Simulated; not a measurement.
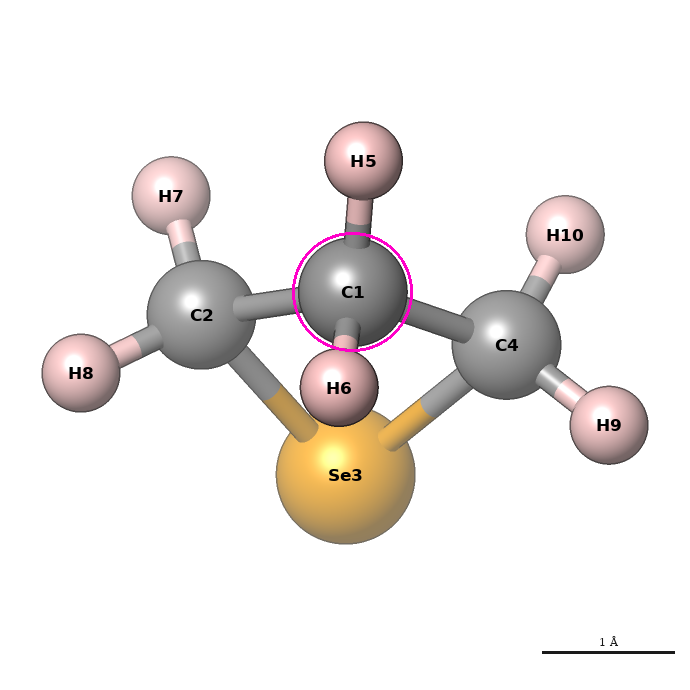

Orthographic view. Depth is shown by fading: the farther an atom, the more it takes the colour of the background. The computed structure is the end point of a PBE0-D4/def2-TZVP optimisation. No frequency run is at hand to confirm it as a minimum.

**Name the neighbours of the circled atom.**

The circled atom is C1; it is bonded to C2, C4, H5, H6.

**Which atom is farthest from the viewer?**

Se3, 1.4 Å behind the mean position.

**Of C1 and C2, which is nearer the viewer?**

C1; the bond to C2 points away from the viewer, so it looks shorter than its 1.53 Å.

Run time: the PBE0-D4/def2-TZVP relaxation behind this (10 atoms in its input) took 51 s of wall time on 4 threads of Arm Neoverse V1. The host was shared with other jobs. The program was a development build.
